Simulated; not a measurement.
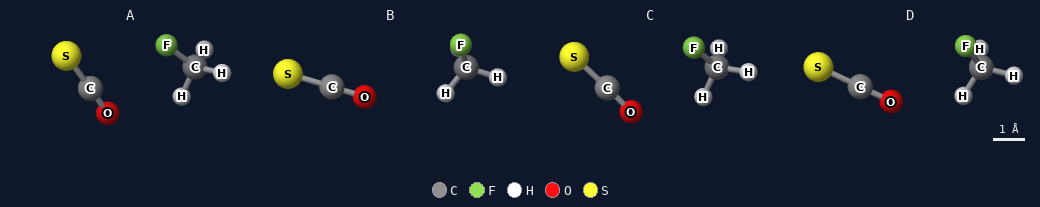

4 geometries from one relaxation of C$_{2}$H$_{3}$FOS (coarse preliminary run), in shuffled order. A ball-and-stick model, seen at a tilt.

All numbers below come from an electronic-structure code, RKS PBE-D4/def2-SVP. Settings: force threshold 0.03 eV/Å; at most 250 steps.

Q: Put them in the order of the run, from the start to the converged end.

A: B, D, C, A. They are steps 0, 4, 8, 17, at +4.68 kcal/mol, +1.77 kcal/mol, +0.59 kcal/mol relative to the last. After 17 geometry steps the energy has fallen by 4.68 kcal/mol. The largest force component goes from 2 to 0.018 eV/Å. The forces were under the threshold at step 12 (counted from 0), but the run went on from there. The atom that moves furthest after the best rigid fit is the S atom (1.44 Å). Largest moves by element: S 1.44 Å, F 1.17 Å, H 0.93 Å, O 0.77 Å, C 0.64 Å. Some distances before and after: C–S 1.539 → 1.573 Å, C–H 1.091 → 1.112 Å, C–O 1.155 → 1.174 Å, C–F 1.364 → 1.383 Å.

Limits of the set-up: the start holds two separate molecules, 2.8 Å apart at their closest, whose relative position is a soft coordinate.

Timing: the run behind this (8 atoms in its input) took 13 s (wall time) on 4 threads of Arm Neoverse V2. Command: `dft run in.yaml --threads 4 --pin off --events-out ev --progress --plain --max-ram 9574MiB`. The host was shared, so the time is rough. The program was a development build.
